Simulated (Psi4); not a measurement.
Run report: SCl$_{2}$O$_{2}$, single-point calculation

System: SCl$_{2}$O$_{2}$, SMILES O=S(=O)(Cl)Cl.
Method: PBE0/6-31G*, RKS (Psi4 1.11).

The geometry comes from this level: PBE0-D4/def2-TZVP.

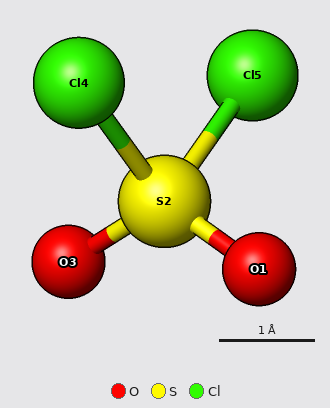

Fig. 1: The structure as given in the input (ball-and-stick view, seen at a tilt; atoms are numbered from 1 in the order of the input). Bond lengths as drawn: Cl–S 2.01 Å and O–S 1.42 Å.

Summary:

```csv
quantity,value
outcome,converged
total energy,−1468.311756 hartree
basis functions,87
HOMO,−9.89 eV
LUMO,−3.10 eV
dipole moment,1.46 D
hardware,"1 thread of Intel Xeon (Granite Rapids), 64 GiB of memory available, shared host"
wall time,3.6 s
peak memory,0.45 GiB
```

Input file (cl2o2s.in):
```
memory 1600 mb

molecule {
  0 1
  O      0.866100     0.300300    -1.246600
  S     -0.068500     0.126800    -0.197800
  O     -1.381700     0.653700    -0.241000
  Cl    -0.209600    -1.845200     0.179900
  Cl     0.793700     0.764400     1.505600
  units angstrom
  symmetry c1
}

set {
  basis     6-31G*
  reference rks
  scf_type  df
}

e_tot, wfn = energy('pbe0', return_wfn=True)
```

Run as:
```bash
psi4 -n 1 cl2o2s.in cl2o2s.out
```

Output:
```
Psi4 1.11 release

   => Loading Basis Set <=

    Name: 6-31G*
    Role: ORBITAL
    Keyword: BASIS

         ---------------------------------------------------------
                                   SCF
                              RKS Reference
                        1 Threads,   1525 MiB Core
         ---------------------------------------------------------

  ==> Geometry <==

    Molecular point group: c1
    Full point group: C1

    Geometry (in Angstrom), charge = 0, multiplicity = 1:

       Center              X                  Y                   Z               Mass
    ------------   -----------------  -----------------  -----------------  -----------------
         O            0.791504993239     0.438322279449    -1.461850002879    15.994914619570
         S           -0.143095006761     0.264822279449    -0.413050002879    31.972071174400
         O           -1.456295006761     0.791722279449    -0.456250002879    15.994914619570
         CL          -0.284195006761    -1.707177720551    -0.035350002879    34.968852682000
         CL           0.719104993239     0.902422279449     1.290349997121    34.968852682000

  Running in c1 symmetry.

  Rotational constants: A =      0.11620  B =      0.07772  C =      0.06410 [cm^-1]
  Rotational constants: A =   3483.62069  B =   2330.09741  C =   1921.76463 [MHz]
  Nuclear repulsion =  404.866142157148261

  Charge       = 0
  Multiplicity = 1
  Electrons    = 66
  Nalpha       = 33
  Nbeta        = 33

  ==> Algorithm <==

  SCF Algorithm Type is DF.
  DIIS enabled.
  MOM disabled.
  Fractional occupation disabled.
  Guess Type is SAD.
  Energy threshold   = 1.00e-06
  Density threshold  = 1.00e-06
  Integral threshold = 1.00e-12

  ==> Primary Basis <==

  Basis Set: 6-31G*
    Blend: 6-31G*
    Number of shells: 36
    Number of basis functions: 87
    Number of Cartesian functions: 87
    Spherical Harmonics?: false
    Max angular momentum: 2

  ==> DFT Potential <==

   => LibXC <=

    Version 7.1.2

   => Composite Functional: PBE0 <=

    PBE0 Hyb-GGA Exchange-Correlation Functional

    Deriv               =              1
    GGA                 =           TRUE
    Meta                =          FALSE

    Exchange Hybrid     =           TRUE
    MP2 Hybrid          =          FALSE

   => Exchange Functionals <=

    0.7500   Perdew, Burke & Ernzerhof

   => Exact (HF) Exchange <=

    0.2500               HF

   => Correlation Functionals <=

    1.0000   Perdew, Burke & Ernzerhof

   => LibXC Density Thresholds  <==

    XC_HYB_GGA_XC_PBEH:  1.00E-15

   => Molecular Quadrature <=

    Radial Scheme          =       TREUTLER
    Pruning Scheme         =           NONE
    Nuclear Scheme         =       TREUTLER

    Blocking Scheme        =         OCTREE
    BS radius alpha        =              1
    Pruning alpha          =              1
    Radial Points          =             75
    Spherical Points       =            302
    Total Points           =         104647
    Total Blocks           =            844
    Max Points             =            256
    Max Functions          =             84
    Weights Tolerance      =       1.00E-15

   => Loading Basis Set <=

    Name: (6-31G* AUX)
    Role: JKFIT
    Keyword: DF_BASIS_SCF

  ==> Integral Setup <==

  DFHelper Memory: AOs need 0.035 GiB; user supplied 0.907 GiB.
  SCF_SUBTYPE=INCORE selected. In-core MEM_DF algorithm will be used.
  Using in-core AOs.

  ==> MemDFJK: Density-Fitted J/K Matrices <==

    J tasked:                   Yes
    K tasked:                   Yes
    wK tasked:                   No
    Memory [MiB]:               928
    Algorithm:                 Core
    Schwarz Cutoff:           1E-12
    Mask sparsity (%):       1.5854
    Fitting Condition:        1E-10

   => Auxiliary Basis Set <=

  Basis Set: (6-31G* AUX)
    Blend: CC-PVDZ-JKFIT
    Number of shells: 156
    Number of basis functions: 552
    Number of Cartesian functions: 552
    Spherical Harmonics?: false
    Max angular momentum: 3

  Cached 100.0% of DFT collocation blocks in 0.210 [GiB].

  Minimum eigenvalue in the overlap matrix is 4.9012727617E-03.
  Reciprocal condition number of the overlap matrix is 8.2411963881E-04.
    Using symmetric orthogonalization.

  ==> Pre-Iterations <==

  SCF Guess: Superposition of Atomic Densities via on-the-fly atomic UHF (no occupation information).

   -------------------------
    Irrep   Nso     Nmo
   -------------------------
     A         87      87
   -------------------------
    Total      87      87
   -------------------------

  ==> Iterations <==

                           Total Energy        Delta E     RMS |[F,P]|

   @DF-RKS iter SAD: -1468.83027348317751   -1.46883e+03   0.00000e+00
   @DF-RKS iter   1: -1468.05008826679205    7.80185e-01   9.55211e-03 DIIS/ADIIS
   @DF-RKS iter   2: -1467.24221108851930    8.07877e-01   1.90844e-02 DIIS/ADIIS
   @DF-RKS iter   3: -1468.30328551932985   -1.06107e+00   1.42074e-03 DIIS/ADIIS
   @DF-RKS iter   4: -1468.30948015815898   -6.19464e-03   7.44110e-04 DIIS/ADIIS
   @DF-RKS iter   5: -1468.31164592998175   -2.16577e-03   1.69842e-04 DIIS/ADIIS
   @DF-RKS iter   6: -1468.31175307027297   -1.07140e-04   2.60535e-05 DIIS
   @DF-RKS iter   7: -1468.31175578868329   -2.71841e-06   4.01639e-06 DIIS
   @DF-RKS iter   8: -1468.31175582419405   -3.55108e-08   3.03509e-06 DIIS
   @DF-RKS iter   9: -1468.31175584966627   -2.54722e-08   8.48500e-07 DIIS
  Energy and wave function converged.

  ==> Post-Iterations <==

   Electrons on quadrature grid:
      Ntotal   =   66.0000133401 ; deviation = 1.334e-05

    Orbital Energies [Eh]
    ---------------------

    Doubly Occupied:

       1A   -101.772300     2A   -101.772287     3A    -89.341541
       4A    -19.294025     5A    -19.293992     6A     -9.591641
       7A     -9.591619     8A     -8.279125     9A     -7.328298
      10A     -7.328284    11A     -7.317499    12A     -7.317484
      13A     -7.317116    14A     -7.317101    15A     -6.216673
      16A     -6.216225    17A     -6.214725    18A     -1.231911
      19A     -1.120141    20A     -0.952441    21A     -0.913700
      22A     -0.690543    23A     -0.593479    24A     -0.567769
      25A     -0.538183    26A     -0.431562    27A     -0.428353
      28A     -0.426419    29A     -0.414686    30A     -0.402053
      31A     -0.368564    32A     -0.365701    33A     -0.363359

    Virtual:

      34A     -0.114032    35A     -0.026412    36A      0.049884
      37A      0.080677    38A      0.274696    39A      0.281701
      40A      0.337143    41A      0.361741    42A      0.381236
      43A      0.394845    44A      0.439472    45A      0.455770
      46A      0.456617    47A      0.472008    48A      0.507071
      49A      0.529756    50A      0.578176    51A      0.619152
      52A      0.645578    53A      0.742693    54A      0.768059
      55A      0.819908    56A      0.822937    57A      0.825190
      58A      0.829496    59A      0.865284    60A      0.866083
      61A      0.901375    62A      0.927694    63A      0.960633
      64A      0.986833    65A      0.993057    66A      1.113210
      67A      1.148737    68A      1.207925    69A      1.241601
      70A      1.253287    71A      1.467035    72A      1.538031
      73A      1.737563    74A      1.748123    75A      1.775939
      76A      1.779689    77A      1.905657    78A      2.017918
      79A      2.075053    80A      2.264794    81A      2.735370
      82A      2.817170    83A      3.768571    84A      3.801346
      85A      3.841583    86A      4.212821    87A      4.234439

    Final Occupation by Irrep:
              A
    DOCC [    33 ]
    NA   [    33 ]
    NB   [    33 ]

  @DF-RKS Final Energy: -1468.31175584966627

   => Energetics <=

    Nuclear Repulsion Energy =            404.8661421571482606
    One-Electron Energy =               -2830.8268241718042191
    Two-Electron Energy =                1032.3704864918390740
    DFT Exchange-Correlation Energy =     -74.7215603268493567
    Empirical Dispersion Energy =           0.0000000000000000
    VV10 Nonlocal Energy =                  0.0000000000000000
    Total Energy =                      -1468.3117558496662696

Computation Completed

Properties will be evaluated at   0.000000,   0.000000,   0.000000 [a0]

Properties computed using the SCF density matrix

 Multipole Moments:

 ------------------------------------------------------------------------------------
     Multipole            Electronic (a.u.)      Nuclear  (a.u.)        Total (a.u.)
 ------------------------------------------------------------------------------------

 L = 1.  Multiply by 2.5417464519 to convert [e a0] to [Debye]
 Dipole X            :          0.5660266           -0.4051014            0.1609252
 Dipole Y            :         -1.0471571            0.7495985           -0.2975586
 Dipole Z            :          1.6325454           -1.1689849            0.4635604
 Magnitude           :                                                    0.5738696

 ------------------------------------------------------------------------------------

	total time  =          3 seconds =       0.05 minutes

    Psi4 run time: 0:00:02.64
```

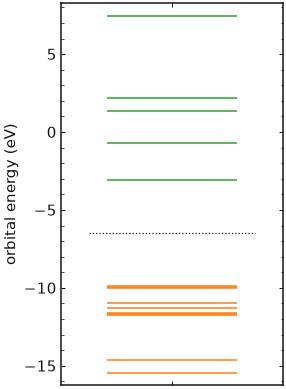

Fig. 2: Orbital energies near the frontier; the dotted line parts filled from empty levels, and levels within 0.02 eV of each other stand side by side. Highest filled −9.89 eV, lowest empty −3.10 eV, 6.79 eV apart.
